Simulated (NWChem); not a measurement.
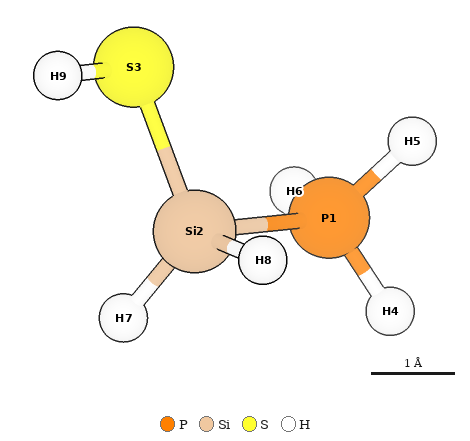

Fig. 1: The structure as given in the input (ball-and-stick view, seen at an oblique angle; atoms are numbered from 1 in the order of the input). Bond lengths as drawn: H–P 1.38 Å, H–S 1.33 Å, H–Si 1.46 Å, P–Si 2.35 Å and S–Si 2.12 Å.

## Energy and gradient calculation of SiPH6S (charge +1)

System: SiPH6S, charge +1.
Method: HF/3-21G, RHF (NWChem 7.3.0).

The geometry comes from this level: GFN2-xTB.

## Input
```python
from ase.io import read
from ase.calculators.nwchem import NWChem

atoms = read('h6pssi.xyz')

calc = NWChem(
    label='h6pssi',
    theory='scf',
    memory='2200 mb',
    basis='3-21G',
    basispar='spherical bse',
    charge=1,
    scf={'nopen': '0', 'rhf': None, 'thresh': '1e-08', 'maxiter': '80'},
)
atoms.calc = calc

forces = atoms.get_forces()
e = atoms.get_potential_energy()
print(f"E = {e:.6f} eV")
print("forces (eV/A):")
for s, f in zip(atoms.symbols, forces):
    print(f"{s:2s} {f[0]:10.5f} {f[1]:10.5f} {f[2]:10.5f}")
print("dipole (e A):", atoms.get_dipole_moment().round(4))
```

## File h6pssi.xyz
```
9

P     -0.733930     0.813520    -0.883130
Si     0.419800    -0.904130     0.230720
S      0.980510     0.174330     1.969470
H     -1.269800     0.501230    -2.111740
H     -0.034440     1.957110    -1.196030
H     -1.832820     1.359720    -0.259600
H     -0.634640    -1.899180     0.384790
H      1.476970    -1.202260    -0.727890
H      1.628350    -0.800350     2.593400
```

## File h6pssi.nwi
```
title "h6pssi"

permanent_dir h6pssi

scratch_dir h6pssi

start h6pssi

geometry units angstrom nocenter noautosym noautoz
  P  -7.3392999999999997e-01 8.1352000000000002e-01 -8.8312999999999997e-01
  Si 4.1980000000000001e-01 -9.0412999999999999e-01 2.3072000000000001e-01
  S  9.8050999999999999e-01 1.7433000000000001e-01 1.9694700000000001e+00
  H  -1.2698000000000000e+00 5.0122999999999995e-01 -2.1117400000000002e+00
  H  -3.4439999999999998e-02 1.9571099999999999e+00 -1.1960299999999999e+00
  H  -1.8328199999999999e+00 1.3597200000000000e+00 -2.5960000000000000e-01
  H  -6.3463999999999998e-01 -1.8991800000000001e+00 3.8479000000000002e-01
  H  1.4769699999999999e+00 -1.2022600000000001e+00 -7.2789000000000004e-01
  H  1.6283500000000000e+00 -8.0035000000000001e-01 2.5933999999999999e+00
end

charge 1

memory 2200 mb

basis spherical bse noprint
   * library 3-21G
end

scf
  nopen 0
  rhf
  thresh 1e-08
  maxiter 80
end

task scf gradient
```

Launch command:
```bash
export ASE_NWCHEM_COMMAND="nwchem PREFIX.nwi > PREFIX.nwo"
python run.py
```

## What the program printed
```
E = -27895.933252 eV
forces (eV/A):
P    -0.46650    0.64452   -0.49345
Si   -0.28945   -0.75004   -1.01199
S     0.15026    1.01764    0.92153
H    -0.10876   -0.54559   -0.55634
H     0.72587    0.33810    0.05296
H    -0.44876   -0.05230    0.66730
H    -0.09385   -0.18810   -0.01080
H     0.12357   -0.11637   -0.12737
H     0.40752   -0.34792    0.55814
dipole (e A): [-0.1924 -0.1405 -0.4517]
```

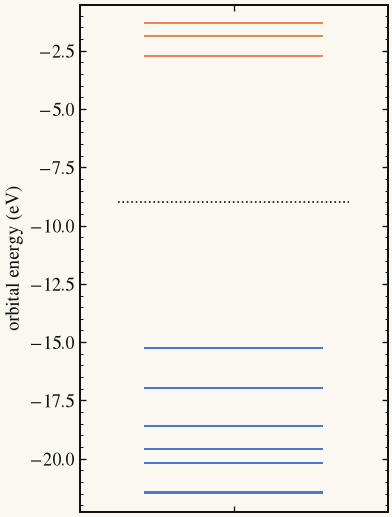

Fig. 2: Orbital energies near the frontier; the dotted line parts filled from empty levels, and levels within 0.02 eV of each other stand side by side. Highest filled −15.23 eV, lowest empty −2.74 eV, 12.49 eV apart.

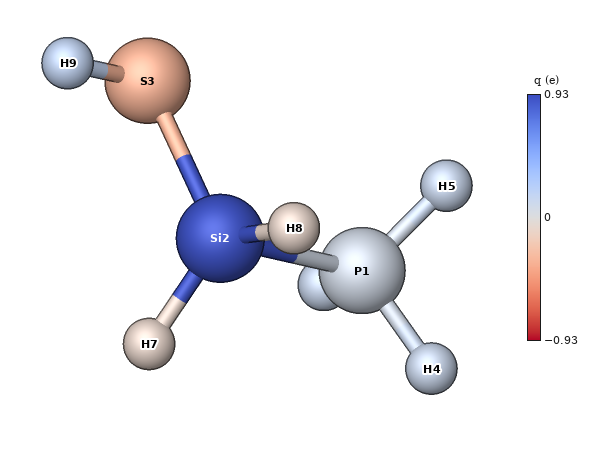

Fig. 3: Mulliken charges, as the colour of each atom (ball-and-stick view, seen at a tilt; atoms are numbered from 1 in the order of the input). By element: P +0.07, Si +0.89, S −0.32 and H −0.08 to +0.16 e.

## Summary

```tsv
quantity	value
outcome	converged
total energy	−1025.156647 hartree
basis functions	51
largest force	1.381 eV/Å
HOMO	−15.23 eV
LUMO	−2.74 eV
hardware	1 thread of AMD EPYC (Zen 4), 16 GiB of memory available, shared host
wall time	3.9 s
peak memory	0.096 GiB
```
